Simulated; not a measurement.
**Run report: Zn30B2S32, geometry relaxation (part 1 of 2)**

- system: Zn30B2S32 (defect cell, 64 atoms in the cell)
- method: DFT, PBEsol, PAW, plane waves

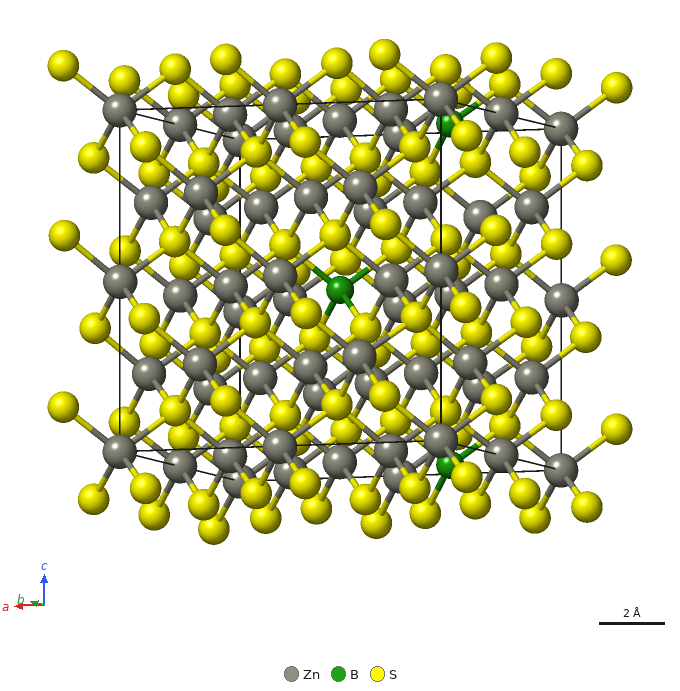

Fig. 1: The structure as given in the input (ball-and-stick view of the cell of the calculation, seen at an oblique angle; bonded neighbours outside the cell are drawn too). An atom can appear more than once, as a periodic image.

Input:
```yaml
crystal:
  lattice:
    - [10.712536, 0.000000, 0.000000]
    - [0.000000, 10.712536, 0.000000]
    - [0.000000, 0.000000, 10.712536]
  atoms:
    - { symbol: Zn, position: [0.999616, 0.002022, 0.999374] }
    - { symbol: Zn, position: [0.999292, 0.998500, 0.497520] }
    - { symbol: Zn, position: [0.999815, 0.499305, 0.000718] }
    - { symbol: Zn, position: [0.999105, 0.499734, 0.500569] }
    - { symbol: Zn, position: [0.500422, 0.002003, 0.997988] }
    - { symbol: Zn, position: [0.500394, 0.001371, 0.497901] }
    - { symbol: Zn, position: [0.501447, 0.502463, 0.996345] }
    - { symbol: Zn, position: [0.247063, 0.252049, 0.501065] }
    - { symbol: Zn, position: [0.249210, 0.750889, 0.999197] }
    - { symbol: Zn, position: [0.248633, 0.748954, 0.498722] }
    - { symbol: Zn, position: [0.747836, 0.251465, 0.996537] }
    - { symbol: Zn, position: [0.749538, 0.252057, 0.503343] }
    - { symbol: Zn, position: [0.752012, 0.745603, 0.001006] }
    - { symbol: Zn, position: [0.749408, 0.747293, 0.498095] }
    - { symbol: Zn, position: [0.253228, 0.001632, 0.252957] }
    - { symbol: Zn, position: [0.252045, 0.998073, 0.749610] }
    - { symbol: Zn, position: [0.251365, 0.494262, 0.249639] }
    - { symbol: Zn, position: [0.251171, 0.500601, 0.749461] }
    - { symbol: Zn, position: [0.750651, 0.999738, 0.247881] }
    - { symbol: Zn, position: [0.749138, 0.994784, 0.749756] }
    - { symbol: Zn, position: [0.749762, 0.501121, 0.251067] }
    - { symbol: Zn, position: [0.747858, 0.497954, 0.751134] }
    - { symbol: Zn, position: [0.999017, 0.248811, 0.250085] }
    - { symbol: Zn, position: [0.998319, 0.250332, 0.748424] }
    - { symbol: Zn, position: [0.002991, 0.748966, 0.249648] }
    - { symbol: Zn, position: [0.995838, 0.751531, 0.750219] }
    - { symbol: Zn, position: [0.497090, 0.247065, 0.248595] }
    - { symbol: Zn, position: [0.498402, 0.252905, 0.750632] }
    - { symbol: Zn, position: [0.500754, 0.748304, 0.252452] }
    - { symbol: Zn, position: [0.499417, 0.747001, 0.751277] }
    - { symbol: B, position: [0.499460, 0.504288, 0.500394] }
    - { symbol: B, position: [0.252190, 0.249748, 0.001970] }
    - { symbol: S, position: [0.129163, 0.124576, 0.123539] }
    - { symbol: S, position: [0.124795, 0.127220, 0.625585] }
    - { symbol: S, position: [0.124660, 0.628201, 0.121836] }
    - { symbol: S, position: [0.122786, 0.628121, 0.623517] }
    - { symbol: S, position: [0.623701, 0.122982, 0.125399] }
    - { symbol: S, position: [0.625301, 0.122820, 0.625485] }
    - { symbol: S, position: [0.625323, 0.623720, 0.125765] }
    - { symbol: S, position: [0.626397, 0.624520, 0.626072] }
    - { symbol: S, position: [0.376038, 0.372754, 0.124608] }
    - { symbol: S, position: [0.371509, 0.377585, 0.627978] }
    - { symbol: S, position: [0.370803, 0.875460, 0.127485] }
    - { symbol: S, position: [0.375709, 0.877724, 0.624131] }
    - { symbol: S, position: [0.875339, 0.373968, 0.124494] }
    - { symbol: S, position: [0.873833, 0.376141, 0.625350] }
    - { symbol: S, position: [0.874198, 0.875270, 0.126728] }
    - { symbol: S, position: [0.875207, 0.877443, 0.621801] }
    - { symbol: S, position: [0.373988, 0.122142, 0.373460] }
    - { symbol: S, position: [0.374954, 0.128476, 0.874975] }
    - { symbol: S, position: [0.375125, 0.623876, 0.373187] }
    - { symbol: S, position: [0.376035, 0.623850, 0.872069] }
    - { symbol: S, position: [0.877273, 0.123512, 0.374781] }
    - { symbol: S, position: [0.872319, 0.127176, 0.876957] }
    - { symbol: S, position: [0.874539, 0.625679, 0.374686] }
    - { symbol: S, position: [0.878988, 0.625676, 0.873188] }
    - { symbol: S, position: [0.124821, 0.371904, 0.373800] }
    - { symbol: S, position: [0.127142, 0.374204, 0.873425] }
    - { symbol: S, position: [0.122822, 0.877246, 0.375870] }
    - { symbol: S, position: [0.128065, 0.875705, 0.875171] }
    - { symbol: S, position: [0.626570, 0.377550, 0.374223] }
    - { symbol: S, position: [0.623349, 0.370683, 0.875011] }
    - { symbol: S, position: [0.624347, 0.877461, 0.376223] }
    - { symbol: S, position: [0.622768, 0.873893, 0.876139] }
  symmetry: { detect: false }
kpoints:
  mp_grid: { grid: [1, 1, 1], shift: [0.25, 0.25, 0.25] }
hamiltonian:
  xc: pbesol
scf:
  occupations: { method: fermi_dirac, width: 0.01 }
relax:
  f_tol: 0.03
  max_steps: 80
  escape_saddle: false
  adjacent_minimum: "off"
output:
  forces: true
  eigenvalues: true
  populations: true
```

Run on 1 × NVIDIA H100 80GB HBM3, 4 threads of AMD EPYC, 45 GiB of memory available, shared host.

Launch command:
```bash
dft run in.yaml --threads 4 --pin off --max-ram 42750MiB --runs-dir r --events-out ev --progress --plain --backend cuda --devices 0, --max-vram 37GiB
```

Output:
```
Pseudopotentials: kind: paw
Functional definition: PBEsol
  exchange = pbesol_x
  correlation = pbesol_c
Crystal: 64 atoms, lattice volume = 1229.354 Å³
Basis set: ecut = 420 eV, 23871 PW (Γ), exchange–correlation on 144×144×144 points (8 copies of the dense FFT grid, shifted against one another)
Bands: 343, of which v1, the nominal top of the filled ones, is band 279 counted from 1 (278 counted from 0)
Symmetry: 1 space group operations
k-points: 1
Non-local potential: Zn, projectors of the file, l = 0: 2, l = 1: 2, l = 2: 3, l = 3: 1
Non-local potential: B, projectors of the file, l = 0: 2, l = 1: 2, l = 2: 1
Non-local potential: S, projectors of the file, l = 0: 2, l = 1: 2, l = 2: 2
PAW form: soft (Blöchl's): semilocal exchange-correlation on the pseudo side does not see the compensation charge
PAW frozen core: Zn, regenerated for the run's functional, and the local potential with it (the file was generated under x = pbe(κ = 0.804, μ = 0.2195149727645171), c = pbe(β = 0.06672455060314922))
PAW frozen core: B, regenerated for the run's functional, and the local potential with it (the file was generated under x = pbe(κ = 0.804, μ = 0.2195149727645171), c = pbe(β = 0.06672455060314922))
PAW frozen core: S, regenerated for the run's functional, and the local potential with it (the file was generated under x = pbe(κ = 0.804, μ = 0.2195149727645171), c = pbe(β = 0.06672455060314922))
PAW one-centre angular grid: Zn, 590 points (default); XC on 64 Gauss nodes
PAW one-centre angular grid: B, 110 points (default); XC on 64 Gauss nodes
PAW one-centre angular grid: S, 110 points (default); XC on 64 Gauss nodes
Initial density: superposition of atomic densities (neutral atoms: chi_scale 0, normalization atom), corrected by the library's trained network
Initial wavefunctions: pseudopotential atomic-orbital guess
Functional: x = pbesol(κ = 0.804, μ = 0.12345679012345678), c = pbesol(β = 0.046)
SCF iter   1: F=—  HF=-127092.556233 eV  |F-HF|=—  |Δ(HF+E_count)|=         —  Δρ=7.35e-3  dr2=1.73e0  ethr=1.77e-3  ⟨swp⟩=6.0  Hψ=1470  notcnv=0  defer=27
preconditioner: auto → Resta (q_TF=auto, 2.392 Å⁻¹)  ε∞=6.7  [insulator: Δε(μ)=0.164 eV  Ē_g=10.450 eV  σ=0.010 eV  W_gap=1.00  n_scr=256 (ndim 8)  ℏωp=25.0 eV  f_vac=0.020  D(μ)=0.11/eV (n_scr^D=0)  ε∞_Penn≈6.7]
SCF iter   2: F=—  HF=-127092.672011 eV  |F-HF|=—  |Δ(HF+E_count)|=   1.16e-1  Δρ=8.94e-3  dr2=4.72e0  ethr=3.10e-4  ⟨swp⟩=2.0  Hψ=402  notcnv=0  defer=58  recentre
SCF iter   3: F=—  HF=-127092.408823 eV  |F-HF|=—  |Δ(HF+E_count)|=   2.63e-1  Δρ=4.32e-3  dr2=6.57e-1  ethr=3.10e-4  ⟨swp⟩=3.0  Hψ=366  notcnv=0  defer=58
SCF iter   4: F=—  HF=-127092.342822 eV  |F-HF|=—  |Δ(HF+E_count)|=   6.60e-2  Δρ=2.04e-3  dr2=2.22e-1  ethr=1.18e-4  ⟨swp⟩=2.0  Hψ=399  notcnv=0  defer=58
SCF iter   5: F=—  HF=-127092.341918 eV  |F-HF|=—  |Δ(HF+E_count)|=   9.04e-4  Δρ=2.07e-3  dr2=2.61e-1  ethr=3.97e-5  ⟨swp⟩=2.0  Hψ=292  notcnv=0  defer=58
SCF iter   6: F=—  HF=-127092.336305 eV  |F-HF|=—  |Δ(HF+E_count)|=   5.61e-3  Δρ=7.97e-4  dr2=3.68e-2  ethr=3.97e-5  ⟨swp⟩=1.0  Hψ=285  notcnv=0  defer=58
SCF iter   7: F=—  HF=-127092.335046 eV  |F-HF|=—  |Δ(HF+E_count)|=   1.26e-3  Δρ=3.48e-4  dr2=6.57e-3  ethr=6.59e-6  ⟨swp⟩=2.0  Hψ=289  notcnv=0  defer=58
SCF iter   8: F=—  HF=-127092.338903 eV  |F-HF|=—  |Δ(HF+E_count)|=   3.86e-3  Δρ=1.29e-4  dr2=6.41e-4  ethr=1.18e-6  ⟨swp⟩=1.0  Hψ=343  notcnv=0  defer=58
SCF iter   9: F=—  HF=-127092.338930 eV  |F-HF|=—  |Δ(HF+E_count)|=   2.71e-5  Δρ=1.60e-4  dr2=1.58e-3  ethr=1.15e-7  ⟨swp⟩=2.0  Hψ=402  notcnv=0  defer=58
SCF iter  10: F=—  HF=-127092.338900 eV  |F-HF|=—  |Δ(HF+E_count)|=   2.93e-5  Δρ=4.27e-5  dr2=1.07e-4  ethr=1.15e-7  ⟨swp⟩=1.0  Hψ=285  notcnv=0  defer=58
SCF iter  11: F=-127092.338894 eV  HF=-127092.338900 eV  |F-HF|=5.53e-6  |Δ(HF+E_count)|=   6.02e-7  Δρ=1.33e-5  dr2=5.85e-6  ethr=4.03e-9  ⟨swp⟩=13.0  Hψ=1825  notcnv=0
SCF 1 converged in 11 iterations: F = -127092.338894 eV  dr2 = 5.85e-6
  greatest PAW one-centre occupation: 0.983 electrons in one spin orbital (limit 2), on the Zn atom at site 6 (counted from 0), in its partial waves of l = 2
relax step   1: F+E_penalty+E_count = -127092.33889434 eV  Δ(F+E_penalty+E_count) = +0.000e0 eV  max|allowed force component| = 1.091e0 eV/Å  Δτ_max = 0.0000 Å  (11 SCF iters, dr2 threshold 2.25e-5 eV, accepted)
Initial density: handed on by an earlier stage of this run
Initial wavefunctions: those handed on with the density
iter 1 solved again at ethr=4.76e-5 eV; its pass at ethr=3.10e-3 eV (dr2=2.66e-1 eV) is discarded
SCF iter   1: F=—  HF=-127093.809038 eV  |F-HF|=—  |Δ(HF+E_count)|=         —  Δρ=5.10e-3  dr2=2.65e-1  ethr=4.76e-5  ⟨swp⟩=2.0  Hψ=1193  notcnv=0  defer=58
preconditioner: auto → Resta (q_TF=auto, 2.392 Å⁻¹)  ε∞=6.7  [insulator: Δε(μ)=0.294 eV  Ē_g=10.505 eV  σ=0.010 eV  W_gap=1.00  n_scr=256 (ndim 8)  ℏωp=25.0 eV  f_vac=0.014  D(μ)=0.00/eV (n_scr^D=0)  ε∞_Penn≈6.7]
SCF iter   2: F=—  HF=-127093.763441 eV  |F-HF|=—  |Δ(HF+E_count)|=   4.56e-2  Δρ=2.75e-3  dr2=7.75e-2  ethr=4.75e-5  ⟨swp⟩=2.0  Hψ=538  notcnv=0  defer=58
SCF iter   3: F=—  HF=-127093.752601 eV  |F-HF|=—  |Δ(HF+E_count)|=   1.08e-2  Δρ=1.18e-3  dr2=4.20e-2  ethr=1.39e-5  ⟨swp⟩=4.0  Hψ=577  notcnv=0  defer=58
SCF iter   4: F=—  HF=-127093.750045 eV  |F-HF|=—  |Δ(HF+E_count)|=   2.56e-3  Δρ=4.69e-4  dr2=9.66e-3  ethr=7.53e-6  ⟨swp⟩=3.0  Hψ=541  notcnv=0  defer=58
SCF iter   5: F=—  HF=-127093.749772 eV  |F-HF|=—  |Δ(HF+E_count)|=   2.73e-4  Δρ=3.11e-4  dr2=1.38e-3  ethr=1.73e-6  ⟨swp⟩=3.0  Hψ=538  notcnv=0  defer=58
SCF iter   6: F=—  HF=-127093.749451 eV  |F-HF|=—  |Δ(HF+E_count)|=   3.21e-4  Δρ=9.38e-5  dr2=1.59e-4  ethr=2.46e-7  ⟨swp⟩=2.0  Hψ=531  notcnv=0  defer=58
relax step   2: F+E_penalty+E_count = -127093.74948966 eV  Δ(F+E_penalty+E_count) = -1.411e0 eV  max|allowed force component| = 8.473e-1 eV/Å  Δτ_max = 0.1604 Å  (7 SCF iters, dr2 threshold 7.45e-5 eV, accepted)
preconditioner: auto → Resta (q_TF=auto, 2.392 Å⁻¹)  ε∞=6.7  [insulator: Δε(μ)=0.492 eV  Ē_g=10.498 eV  σ=0.010 eV  W_gap=1.00  n_scr=256 (ndim 8)  ℏωp=25.0 eV  f_vac=0.013  D(μ)=0.00/eV (n_scr^D=0)  ε∞_Penn≈6.7]
relax step   3: F+E_penalty+E_count = -127094.83723312 eV  Δ(F+E_penalty+E_count) = -1.088e0 eV  max|allowed force component| = 5.406e-1 eV/Å  Δτ_max = 0.1950 Å  (6 SCF iters, dr2 threshold 4.49e-5 eV, accepted)
preconditioner: auto → Resta (q_TF=auto, 2.392 Å⁻¹)  ε∞=6.7  [insulator: Δε(μ)=0.493 eV  Ē_g=10.485 eV  σ=0.010 eV  W_gap=1.00  n_scr=256 (ndim 8)  ℏωp=25.0 eV  f_vac=0.012  D(μ)=0.00/eV (n_scr^D=0)  ε∞_Penn≈6.7]
relax step   4: F+E_penalty+E_count = -127094.72864813 eV  Δ(F+E_penalty+E_count) = +1.086e-1 eV  max|allowed force component| = 8.515e-1 eV/Å  Δτ_max = 0.1789 Å  (6 SCF iters, dr2 threshold 1.00e-4 eV, rejected (line search))
preconditioner: auto → Resta (q_TF=auto, 2.392 Å⁻¹)  ε∞=6.7  [insulator: Δε(μ)=0.477 eV  Ē_g=10.488 eV  σ=0.010 eV  W_gap=1.00  n_scr=256 (ndim 8)  ℏωp=25.0 eV  f_vac=0.011  D(μ)=0.00/eV (n_scr^D=0)  ε∞_Penn≈6.7]
SCF iter   7: F=—  HF=-127094.929637 eV  |F-HF|=—  |Δ(HF+E_count)|=   2.76e-3  Δρ=6.60e-6  dr2=8.16e-7  ethr=1.74e-9  ⟨swp⟩=2.0  Hψ=569  notcnv=0  defer=53
SCF iter   8: F=—  HF=-127094.929638 eV  |F-HF|=—  |Δ(HF+E_count)|=   2.95e-7  Δρ=5.93e-6  dr2=2.80e-7  ethr=1.46e-10  ⟨swp⟩=2.0  Hψ=569  notcnv=0  defer=53
SCF iter   9: F=-127094.929637 eV  HF=-127094.929637 eV  |F-HF|=1.07e-8  |Δ(HF+E_count)|=   1.11e-7  Δρ=1.74e-6  dr2=3.82e-8  ethr=1.79e-11  ⟨swp⟩=11.0  Hψ=1602  notcnv=0
SCF 5 converged in 9 iterations: F = -127094.929637 eV  dr2 = 3.82e-8
  greatest PAW one-centre occupation: 0.984 electrons in one spin orbital (limit 2), on the Zn atom at site 13 (counted from 0), in its partial waves of l = 2
relax step   5: F+E_penalty+E_count = -127094.92963748 eV  Δ(F+E_penalty+E_count) = -9.240e-2 eV  max|allowed force component| = 4.214e-1 eV/Å  Δτ_max = 0.0894 Å  (9 SCF iters, accepted)
SCF iter   1: F=—  HF=-127094.977554 eV  |F-HF|=—  |Δ(HF+E_count)|=         —  Δρ=1.55e-3  dr2=2.37e-2  ethr=6.29e-5  ⟨swp⟩=5.0  Hψ=707  notcnv=0  defer=56
preconditioner: auto → Resta (q_TF=auto, 2.392 Å⁻¹)  ε∞=6.7  [insulator: Δε(μ)=0.487 eV  Ē_g=10.491 eV  σ=0.010 eV  W_gap=1.00  n_scr=256 (ndim 8)  ℏωp=25.0 eV  f_vac=0.011  D(μ)=0.00/eV (n_scr^D=0)  ε∞_Penn≈6.7]
SCF iter   2: F=—  HF=-127094.975226 eV  |F-HF|=—  |Δ(HF+E_count)|=   2.33e-3  Δρ=8.10e-4  dr2=5.88e-3  ethr=4.26e-6  ⟨swp⟩=2.0  Hψ=649  notcnv=0  defer=56
SCF iter   3: F=—  HF=-127094.973935 eV  |F-HF|=—  |Δ(HF+E_count)|=   1.29e-3  Δρ=1.98e-4  dr2=5.30e-4  ethr=1.05e-6  ⟨swp⟩=2.0  Hψ=573  notcnv=0  defer=56
SCF iter   4: F=—  HF=-127094.973846 eV  |F-HF|=—  |Δ(HF+E_count)|=   8.98e-5  Δρ=1.32e-4  dr2=1.99e-4  ethr=9.49e-8  ⟨swp⟩=2.0  Hψ=534  notcnv=0  defer=56
SCF iter   5: F=-127094.973752 eV  HF=-127094.973774 eV  |F-HF|=2.21e-5  |Δ(HF+E_count)|=   7.16e-5  Δρ=4.15e-5  dr2=3.83e-5  ethr=1.30e-8  ⟨swp⟩=9.0  Hψ=1715  notcnv=0
SCF 6 converged in 5 iterations: F = -127094.973752 eV  dr2 = 3.83e-5
  greatest PAW one-centre occupation: 0.984 electrons in one spin orbital (limit 2), on the Zn atom at site 26 (counted from 0), in its partial waves of l = 2
relax step   6: F+E_penalty+E_count = -127094.97375190 eV  Δ(F+E_penalty+E_count) = -4.411e-2 eV  max|allowed force component| = 9.173e-2 eV/Å  Δτ_max = 0.0655 Å  (5 SCF iters, dr2 threshold 7.23e-5 eV, accepted)
SCF iter   1: F=—  HF=-127094.973873 eV  |F-HF|=—  |Δ(HF+E_count)|=         —  Δρ=3.59e-4  dr2=1.24e-3  ethr=2.33e-6  ⟨swp⟩=4.0  Hψ=701  notcnv=0  defer=56
preconditioner: auto → Resta (q_TF=auto, 2.392 Å⁻¹)  ε∞=6.7  [insulator: Δε(μ)=0.483 eV  Ē_g=10.484 eV  σ=0.010 eV  W_gap=1.00  n_scr=256 (ndim 8)  ℏωp=25.0 eV  f_vac=0.011  D(μ)=0.00/eV (n_scr^D=0)  ε∞_Penn≈6.7]
SCF iter   2: F=—  HF=-127094.973628 eV  |F-HF|=—  |Δ(HF+E_count)|=   2.46e-4  Δρ=1.87e-4  dr2=3.06e-4  ethr=2.22e-7  ⟨swp⟩=2.0  Hψ=608  notcnv=0  defer=56
SCF iter   3: F=—  HF=-127094.973589 eV  |F-HF|=—  |Δ(HF+E_count)|=   3.87e-5  Δρ=7.17e-5  dr2=4.34e-5  ethr=5.48e-8  ⟨swp⟩=2.0  Hψ=566  notcnv=0  defer=56
SCF iter   4: F=—  HF=-127094.976497 eV  |F-HF|=—  |Δ(HF+E_count)|=   2.91e-3  Δρ=2.24e-5  dr2=7.70e-6  ethr=7.79e-9  ⟨swp⟩=2.0  Hψ=534  notcnv=0  defer=56
SCF iter   5: F=—  HF=-127094.976496 eV  |F-HF|=—  |Δ(HF+E_count)|=   4.84e-7  Δρ=6.52e-6  dr2=1.21e-6  ethr=1.38e-9  ⟨swp⟩=2.0  Hψ=516  notcnv=0  defer=56
SCF iter   6: F=-127094.976496 eV  HF=-127094.976496 eV  |F-HF|=3.04e-8  |Δ(HF+E_count)|=   1.63e-7  Δρ=2.33e-6  dr2=9.80e-8  ethr=1.79e-11  ⟨swp⟩=9.0  Hψ=1595  notcnv=0
SCF 7 converged in 6 iterations: F = -127094.976496 eV  dr2 = 9.80e-8
relax step   7: F+E_penalty+E_count = -127094.97649618 eV  Δ(F+E_penalty+E_count) = -2.744e-3 eV  max|allowed force component| = 1.932e-2 eV/Å  Δτ_max = 0.0099 Å  (6 SCF iters, accepted)
```

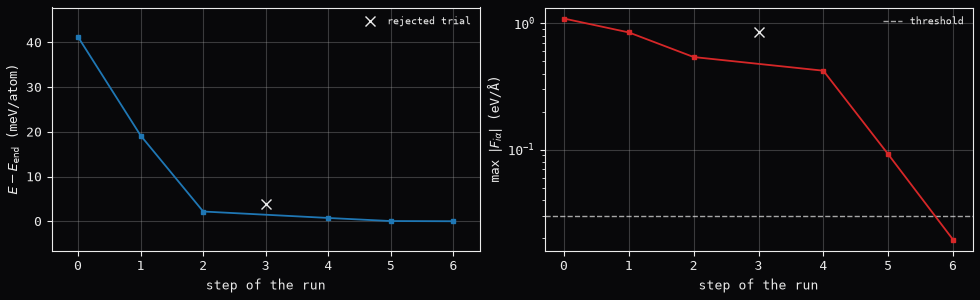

Fig. 2: Progress of the relaxation, step by step (the first geometry is step 0 here and step 1 in the log).

Cost: the PBEsol relaxation behind this (64 atoms in its input) took 13 s of wall time on one NVIDIA H100 GPU, with 4 threads of AMD EPYC 7R13. The machine was shared with other jobs. The program was a development build.
